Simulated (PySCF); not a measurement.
Run report: Ge$_{8}$Cl$_{8}$, geometry relaxation (part 1 of 3)

System: Ge$_{8}$Cl$_{8}$ (Ge8Cl8 cubane).
Method: PBE0-D3(BJ)/def2-SVP geometry optimisation, gas phase (PySCF 2.14.0).

The run did not end well.

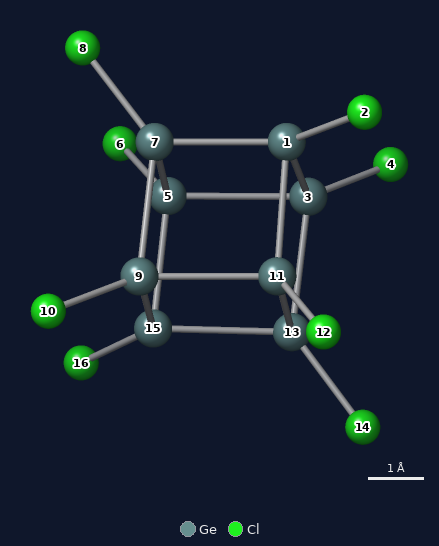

Figure 1. The input geometry (ball-and-stick view, seen at a tilt; atoms are numbered from 1 in the order of the input). Sticks mark near contacts. Bond lengths as drawn: Cl–Ge 2.01 to 2.23 Å and Ge–Ge 2.42 to 2.61 Å.

### Input file
```
{"job": {"xc": "PBE0", "basis": "def2-SVP", "d3": "d3bj", "grid": 1, "maxiter": 40, "shake": 0.03, "kind": "geom"}, "charge": 0, "multiplicity": 1}
Ge    -1.408790    -1.302310     1.356980
Cl    -2.330420    -1.518460     3.374120
Ge    -2.090880     0.158200    -0.692520
Cl    -4.001800     0.395820    -1.253540
Ge     0.110610    -0.850830    -1.590380
Cl    -0.101800    -1.772100    -3.522060
Ge     0.635090    -2.222300     0.437520
Cl     0.915770    -4.236620    -0.426280
Ge     2.024100    -0.149550     0.724150
Cl     4.097970    -0.411640     1.248670
Ge    -0.143370     0.826690     1.588380
Cl     0.121430     1.790440     3.538310
Ge    -0.694730     2.248780    -0.459860
Cl    -0.933780     4.261790     0.438730
Ge     1.457990     1.201760    -1.338770
Cl     2.308250     1.546380    -3.357030
```

The first line tells a small driver script what to run in PySCF; the rest is the geometry in Å.

Machine: 2 CPU threads, shared host.

Run as:
```bash
OMP_NUM_THREADS=2 python <driver script> task.json out
```

### The program's output
```
step   0  E = -20291.61713301  max force = 0.060315
step   1  E = -20291.62968538  max force = 0.017879
step   2  E = -20291.63129890  max force = 0.004039
step   3  E = -20291.63151111  max force = 0.001550
step   4  E = -20291.63160260  max force = 0.002753
step   5  E = -20291.63164326  max force = 0.003032
step   6  E = -20291.63164441  max force = 0.001584
step   7  E = -20291.63167986  max force = 0.001141
step   8  E = -20291.63173802  max force = 0.002440
step   9  E = -20291.63178655  max force = 0.003513
step  10  E = -20291.63188120  max force = 0.000996
step  11  E = -20291.63197034  max force = 0.003603
step  12  E = -20291.63199638  max force = 0.004595
step  13  E = -20291.63205802  max force = 0.002886
step  14  E = -20291.63211089  max force = 0.001369
step  15  E = -20291.63215677  max force = 0.001365
step  16  E = -20291.63222411  max force = 0.001533
step  17  E = -20291.63233292  max force = 0.002082
step  18  E = -20291.63243674  max force = 0.001513
step  19  E = -20291.63281021  max force = 0.002723
step  20  E = -20291.63332004  max force = 0.005702
step  21  E = -20291.63401990  max force = 0.008286
step  22  E = -20291.63466568  max force = 0.008750
step  23  E = -20291.63494330  max force = 0.005466
step  24  E = -20291.63531663  max force = 0.002138
step  25  E = -20291.63542187  max force = 0.003202
step  26  E = -20291.63550784  max force = 0.002956
step  27  E = -20291.63555554  max force = 0.001467
step  28  E = -20291.63559783  max force = 0.000467
step  29  E = -20291.63561470  max force = 0.001015
step  30  E = -20291.63563949  max force = 0.001394
step  31  E = -20291.63567715  max force = 0.001405
step  32  E = -20291.63576345  max force = 0.001397
step  33  E = -20291.63592401  max force = 0.001775
step  34  E = -20291.63614076  max force = 0.003829
step  35  E = -20291.63644531  max force = 0.004973
step  36  E = -20291.63692970  max force = 0.003944
step  37  E = -20291.63847018  max force = 0.003481
optimisation timeout
```

### Trajectory as extended XYZ (Å, eV, eV/Å), 38 frames, from step=0 to step=37
```
16
Properties=species:S:1:pos:R:3:forces:R:3 step=0 energy=-552163.02678
Ge   -1.4088   -1.3023    1.3570   -1.2292   0.1598   0.5422
Cl   -2.3304   -1.5185    3.3741    0.2904  -0.0260  -0.5329
Ge   -2.0909    0.1582   -0.6925    3.0379  -0.7076   0.9393
Cl   -4.0018    0.3958   -1.2535   -3.1015   0.2732  -0.8996
Ge    0.1106   -0.8508   -1.5904   -0.5685   0.1291  -0.0953
Cl   -0.1018   -1.7721   -3.5221   -0.0085  -0.0683  -0.0268
Ge    0.6351   -2.2223    0.4375    0.3912  -0.9479  -0.1907
Cl    0.9158   -4.2366   -0.4263   -0.0435   0.3836   0.1978
Ge    2.0241   -0.1495    0.7241    0.5663   0.0679   0.0741
Cl    4.0980   -0.4116    1.2487   -0.0401   0.0565   0.0353
Ge   -0.1434    0.8267    1.5884    0.3592   0.4060   0.4741
Cl    0.1214    1.7904    3.5383   -0.1145  -0.2362  -0.4857
Ge   -0.6947    2.2488   -0.4599    0.3988   0.4163   0.0948
Cl   -0.9338    4.2618    0.4387    0.0446  -0.4564  -0.1852
Ge    1.4580    1.2018   -1.3388    0.1729   0.6409  -0.4394
Cl    2.3083    1.5464   -3.3570   -0.1554  -0.0907   0.4977
16
Properties=species:S:1:pos:R:3:forces:R:3 step=1 energy=-552163.36834
Ge   -1.4556   -1.2901    1.3586   -0.4415   0.1358   0.1493
Cl   -2.3469   -1.5196    3.3493    0.0869  -0.0334  -0.1750
Ge   -2.0981    0.1446   -0.6900    0.9194  -0.1955   0.2642
Cl   -4.1031    0.3801   -1.2821   -0.7967   0.0415  -0.2257
Ge    0.0863   -0.8385   -1.5931   -0.2669   0.1021   0.0877
Cl   -0.1375   -1.7617   -3.5254    0.0144  -0.0392  -0.0090
Ge    0.6319   -2.2422    0.4407    0.1026  -0.2656  -0.0734
Cl    0.8943   -4.2380   -0.4104   -0.0101   0.0819   0.0674
Ge    2.0711   -0.1572    0.7321    0.1347   0.0079  -0.0002
Cl    4.1408   -0.4122    1.2691   -0.0301   0.0301   0.0133
Ge   -0.1113    0.8295    1.5859    0.2069  -0.0006   0.0433
Cl    0.1346    1.7888    3.5079   -0.0676  -0.0399  -0.1054
Ge   -0.6504    2.2475   -0.4664    0.1144   0.0477   0.0436
Cl   -0.9028    4.2302    0.4270    0.0199  -0.0976  -0.0413
Ge    1.4824    1.2268   -1.3256    0.0185   0.2548  -0.1729
Cl    2.3298    1.5780   -3.3111   -0.0048  -0.0299   0.1340
16
Properties=species:S:1:pos:R:3:forces:R:3 step=2 energy=-552163.41225
Ge   -1.4865   -1.2772    1.3519   -0.0824   0.0564  -0.0062
Cl   -2.3690   -1.5232    3.3267   -0.0151  -0.0281   0.0031
Ge   -2.0896    0.1442   -0.6897    0.2077   0.0227   0.0611
Cl   -4.1302    0.3744   -1.2960   -0.1481  -0.0142  -0.0452
Ge    0.0721   -0.8278   -1.5876   -0.0730   0.0556   0.0782
Cl   -0.1532   -1.7612   -3.5166    0.0158  -0.0221  -0.0008
Ge    0.6207   -2.2486    0.4439    0.0086  -0.0168  -0.0108
Cl    0.8682   -4.2427   -0.3935   -0.0017  -0.0225   0.0103
Ge    2.0888   -0.1624    0.7307   -0.0122  -0.0203  -0.0508
Cl    4.1547   -0.4131    1.2765   -0.0080   0.0147   0.0154
Ge   -0.0926    0.8223    1.5799    0.1272  -0.0886  -0.0764
Cl    0.1280    1.7813    3.4944   -0.0432   0.0292   0.0302
Ge   -0.6222    2.2474   -0.4660   -0.0121  -0.0435   0.0195
Cl   -0.8736    4.2186    0.4306    0.0083   0.0218   0.0085
Ge    1.4966    1.2416   -1.3246   -0.0155   0.0691  -0.0407
Cl    2.3533    1.5924   -3.2943    0.0437  -0.0132   0.0045
16
Properties=species:S:1:pos:R:3:forces:R:3 step=3 energy=-552163.41802
Ge   -1.5027   -1.2688    1.3448    0.0065   0.0067  -0.0053
Cl   -2.3923   -1.5254    3.3131   -0.0215  -0.0138   0.0106
Ge   -2.0838    0.1541   -0.6914   -0.0346   0.0785  -0.0017
Cl   -4.1353    0.3790   -1.3065    0.0493  -0.0266   0.0081
Ge    0.0675   -0.8209   -1.5821   -0.0018   0.0297   0.0332
Cl   -0.1543   -1.7642   -3.5076    0.0113  -0.0112   0.0051
Ge    0.6101   -2.2503    0.4461   -0.0126   0.0108   0.0122
Cl    0.8456   -4.2490   -0.3832   -0.0041  -0.0148  -0.0006
Ge    2.0933   -0.1687    0.7267   -0.0283  -0.0297  -0.0599
Cl    4.1565   -0.4187    1.2805   -0.0044   0.0092   0.0155
Ge   -0.0823    0.8152    1.5747    0.0797  -0.0593  -0.0439
Cl    0.1166    1.7768    3.4912   -0.0316   0.0205   0.0185
Ge   -0.6076    2.2504   -0.4639   -0.0322  -0.0209   0.0105
Cl   -0.8522    4.2198    0.4385    0.0089   0.0143   0.0069
Ge    1.5071    1.2460   -1.3258   -0.0221   0.0246  -0.0114
Cl    2.3795    1.5910   -3.2886    0.0376  -0.0181   0.0024
16
Properties=species:S:1:pos:R:3:forces:R:3 step=4 energy=-552163.42051
Ge   -1.5192   -1.2596    1.3355    0.0376  -0.0218   0.0025
Cl   -2.4241   -1.5250    3.2956   -0.0136  -0.0001  -0.0001
Ge   -2.0787    0.1726   -0.6955   -0.1416   0.0757  -0.0281
Cl   -4.1330    0.3913   -1.3217    0.1338  -0.0254   0.0302
Ge    0.0662   -0.8131   -1.5762    0.0293   0.0112  -0.0064
Cl   -0.1492   -1.7668   -3.4976    0.0050  -0.0021   0.0053
Ge    0.5948   -2.2526    0.4487   -0.0194   0.0054   0.0310
Cl    0.8147   -4.2556   -0.3750   -0.0059   0.0016  -0.0088
Ge    2.0938   -0.1801    0.7230   -0.0199  -0.0303  -0.0535
Cl    4.1530   -0.4316    1.2890   -0.0011   0.0052   0.0144
Ge   -0.0736    0.8074    1.5689    0.0281  -0.0197  -0.0021
Cl    0.0993    1.7721    3.4878   -0.0179   0.0055  -0.0015
Ge   -0.5920    2.2566   -0.4619   -0.0229   0.0088  -0.0045
Cl   -0.8248    4.2246    0.4476    0.0097  -0.0008   0.0029
Ge    1.5207    1.2465   -1.3243   -0.0276   0.0087   0.0092
Cl    2.4180    1.5793   -3.2774    0.0265  -0.0218   0.0094
16
Properties=species:S:1:pos:R:3:forces:R:3 step=5 energy=-552163.42162
Ge   -1.5420   -1.2474    1.3204    0.0391  -0.0322  -0.0003
Cl   -2.4727   -1.5201    3.2673   -0.0018   0.0113  -0.0101
Ge   -2.0718    0.2023   -0.7049   -0.1559   0.0296  -0.0284
Cl   -4.1212    0.4137   -1.3494    0.1399  -0.0129   0.0304
Ge    0.0683   -0.8024   -1.5692    0.0380  -0.0060  -0.0376
Cl   -0.1361   -1.7665   -3.4868   -0.0021   0.0071   0.0010
Ge    0.5698   -2.2572    0.4525   -0.0153  -0.0088   0.0489
Cl    0.7679   -4.2627   -0.3710   -0.0055   0.0150  -0.0186
Ge    2.0898   -0.2002    0.7229    0.0003  -0.0221  -0.0325
Cl    4.1422   -0.4563    1.3097    0.0025   0.0008   0.0114
Ge   -0.0671    0.7980    1.5620   -0.0314   0.0178   0.0328
Cl    0.0703    1.7663    3.4830   -0.0006  -0.0087  -0.0135
Ge   -0.5697    2.2676   -0.4611   -0.0024   0.0358  -0.0261
Cl   -0.7838    4.2333    0.4582    0.0092  -0.0103   0.0023
Ge    1.5413    1.2435   -1.3155   -0.0259   0.0013   0.0257
Cl    2.4805    1.5541   -3.2517    0.0119  -0.0176   0.0146
16
Properties=species:S:1:pos:R:3:forces:R:3 step=6 energy=-552163.42165
Ge   -1.5641   -1.2385    1.3022    0.0176  -0.0227  -0.0112
Cl   -2.5226   -1.5139    3.2349    0.0061   0.0134  -0.0127
Ge   -2.0645    0.2291   -0.7188   -0.0814  -0.0280  -0.0040
Cl   -4.1021    0.4361   -1.3851    0.0702   0.0044   0.0092
Ge    0.0755   -0.7924   -1.5649    0.0297  -0.0139  -0.0429
Cl   -0.1162   -1.7595   -3.4823   -0.0048   0.0131  -0.0045
Ge    0.5448   -2.2634    0.4555   -0.0019  -0.0196   0.0559
Cl    0.7258   -4.2662   -0.3779   -0.0024   0.0157  -0.0249
Ge    2.0817   -0.2214    0.7309    0.0159  -0.0052  -0.0046
Cl    4.1265   -0.4832    1.3421    0.0030  -0.0027   0.0074
Ge   -0.0700    0.7906    1.5577   -0.0654   0.0317   0.0399
Cl    0.0362    1.7599    3.4803    0.0103  -0.0164  -0.0118
Ge   -0.5488    2.2794   -0.4620    0.0098   0.0458  -0.0422
Cl   -0.7452    4.2425    0.4662    0.0072  -0.0099   0.0065
Ge    1.5624    1.2392   -1.2979   -0.0129  -0.0024   0.0280
Cl    2.5463    1.5278   -3.2143   -0.0012  -0.0033   0.0118
16
Properties=species:S:1:pos:R:3:forces:R:3 step=7 energy=-552163.42262
Ge   -1.5758   -1.2395    1.2874   -0.0089  -0.0055  -0.0193
Cl   -2.5521   -1.5148    3.2108    0.0058   0.0070  -0.0090
Ge   -2.0598    0.2380   -0.7319    0.0205  -0.0587   0.0268
Cl   -4.0854    0.4454   -1.4146   -0.0212   0.0158  -0.0185
Ge    0.0860   -0.7870   -1.5654    0.0161  -0.0092  -0.0232
Cl   -0.0947   -1.7473   -3.4871   -0.0020   0.0145  -0.0071
Ge    0.5340   -2.2684    0.4558    0.0124  -0.0231   0.0484
Cl    0.7132   -4.2646   -0.3933    0.0004   0.0079  -0.0252
Ge    2.0737   -0.2316    0.7442    0.0168   0.0126   0.0127
Cl    4.1133   -0.4959    1.3729    0.0002  -0.0030   0.0051
Ge   -0.0823    0.7870    1.5582   -0.0582   0.0211   0.0202
Cl    0.0095    1.7521    3.4830    0.0089  -0.0169  -0.0025
Ge   -0.5410    2.2864   -0.4632    0.0059   0.0375  -0.0449
Cl   -0.7306    4.2472    0.4709    0.0045  -0.0049   0.0125
Ge    1.5735    1.2387   -1.2792    0.0032  -0.0032   0.0180
Cl    2.5842    1.5205   -3.1820   -0.0044   0.0082   0.0061
16
Properties=species:S:1:pos:R:3:forces:R:3 step=8 energy=-552163.42420
Ge   -1.5838   -1.2497    1.2691   -0.0326   0.0102  -0.0243
Cl   -2.5763   -1.5263    3.1833   -0.0009  -0.0037  -0.0015
Ge   -2.0550    0.2354   -0.7481    0.1255  -0.0677   0.0563
Cl   -4.0681    0.4455   -1.4488   -0.1138   0.0224  -0.0469
Ge    0.1028   -0.7819   -1.5690    0.0030   0.0029   0.0131
Cl   -0.0633   -1.7267   -3.4995    0.0049   0.0150  -0.0080
Ge    0.5328   -2.2732    0.4538    0.0265  -0.0212   0.0320
Cl    0.7222   -4.2593   -0.4174    0.0034  -0.0025  -0.0240
Ge    2.0646   -0.2341    0.7645    0.0068   0.0305   0.0210
Cl    4.0992   -0.4978    1.4112   -0.0049  -0.0010   0.0043
Ge   -0.1046    0.7827    1.5617   -0.0271  -0.0019  -0.0193
Cl   -0.0232    1.7371    3.4912   -0.0007  -0.0138   0.0131
Ge   -0.5418    2.2913   -0.4633   -0.0085   0.0172  -0.0408
Cl   -0.7325    4.2485    0.4781    0.0002   0.0017   0.0207
Ge    1.5805    1.2439   -1.2551    0.0193  -0.0038   0.0031
Cl    2.6121    1.5306   -3.1454   -0.0012   0.0157   0.0013
16
Properties=species:S:1:pos:R:3:forces:R:3 step=9 energy=-552163.42552
Ge   -1.5903   -1.2652    1.2476   -0.0425   0.0138  -0.0245
Cl   -2.5988   -1.5476    3.1519   -0.0088  -0.0125   0.0054
Ge   -2.0497    0.2267   -0.7654    0.1806  -0.0579   0.0685
Cl   -4.0529    0.4393   -1.4850   -0.1603   0.0227  -0.0614
Ge    0.1229   -0.7752   -1.5732   -0.0037   0.0145   0.0480
Cl   -0.0252   -1.7005   -3.5144    0.0129   0.0167  -0.0066
Ge    0.5381   -2.2772    0.4498    0.0348  -0.0160   0.0176
Cl    0.7447   -4.2522   -0.4442    0.0067  -0.0082  -0.0240
Ge    2.0562   -0.2310    0.7871   -0.0074   0.0420   0.0201
Cl    4.0858   -0.4912    1.4523   -0.0097   0.0020   0.0050
Ge   -0.1303    0.7760    1.5657    0.0062  -0.0226  -0.0585
Cl   -0.0619    1.7154    3.5018   -0.0121  -0.0109   0.0276
Ge   -0.5475    2.2946   -0.4612   -0.0245  -0.0028  -0.0358
Cl   -0.7454    4.2467    0.4900   -0.0049   0.0052   0.0287
Ge    1.5856    1.2543   -1.2290    0.0291  -0.0043  -0.0082
Cl    2.6345    1.5532   -3.1076    0.0036   0.0181  -0.0020
16
Properties=species:S:1:pos:R:3:forces:R:3 step=10 energy=-552163.42809
Ge   -1.5915   -1.2794    1.2335   -0.0291  -0.0104  -0.0083
Cl   -2.6087   -1.5739    3.1322   -0.0014  -0.0057  -0.0100
Ge   -2.0463    0.2178   -0.7733    0.0512  -0.0320   0.0204
Cl   -4.0546    0.4270   -1.5032   -0.0356   0.0077  -0.0176
Ge    0.1358   -0.7672   -1.5731    0.0040   0.0118   0.0341
Cl    0.0020   -1.6828   -3.5199    0.0161   0.0195  -0.0055
Ge    0.5499   -2.2767    0.4441    0.0244  -0.0213   0.0297
Cl    0.7702   -4.2462   -0.4607    0.0090   0.0022  -0.0256
Ge    2.0543   -0.2209    0.7967   -0.0017   0.0312   0.0063
Cl    4.0812   -0.4729    1.4721   -0.0083   0.0042   0.0086
Ge   -0.1421    0.7668    1.5658   -0.0033  -0.0099  -0.0372
Cl   -0.0896    1.6952    3.5089   -0.0133  -0.0201   0.0096
Ge   -0.5564    2.2929   -0.4556   -0.0223   0.0137  -0.0374
Cl   -0.7681    4.2384    0.5079   -0.0077  -0.0069   0.0272
Ge    1.5872    1.2679   -1.2178    0.0215   0.0061  -0.0053
Cl    2.6423    1.5801   -3.0913   -0.0035   0.0098   0.0107
16
Properties=species:S:1:pos:R:3:forces:R:3 step=11 energy=-552163.43052
Ge   -1.5920   -1.3204    1.1944    0.0013  -0.0609   0.0142
Cl   -2.6329   -1.6467    3.0759    0.0130   0.0105  -0.0307
Ge   -2.0371    0.1933   -0.7950   -0.1822   0.0151  -0.0676
Cl   -4.0535    0.3914   -1.5494    0.1853  -0.0183   0.0628
Ge    0.1715   -0.7440   -1.5731    0.0148   0.0046   0.0109
Cl    0.0794   -1.6298   -3.5356    0.0216   0.0243  -0.0006
Ge    0.5830   -2.2755    0.4282    0.0031  -0.0315   0.0572
Cl    0.8435   -4.2284   -0.5061    0.0126   0.0297  -0.0299
Ge    2.0484   -0.1940    0.8224    0.0087   0.0059  -0.0292
Cl    4.0679   -0.4228    1.5248   -0.0041   0.0099   0.0178
Ge   -0.1749    0.7407    1.5655   -0.0237   0.0089   0.0035
Cl   -0.1657    1.6367    3.5259   -0.0118  -0.0312  -0.0241
Ge   -0.5837    2.2883   -0.4403   -0.0176   0.0483  -0.0442
Cl   -0.8371    4.2141    0.5560   -0.0108  -0.0356   0.0249
Ge    1.5889    1.3072   -1.1846    0.0041   0.0314   0.0119
Cl    2.6601    1.6559   -3.0428   -0.0142  -0.0109   0.0232
```

The PBE0-D3(BJ)/def2-SVP geometry optimisation behind this (16 atoms in its input) was stopped at its time limit after 1.7 h of wall time on 2 threads of Intel Xeon Platinum 8559C, with a peak memory of 5.9 GiB. The machine was shared with other jobs, which can slow a run.
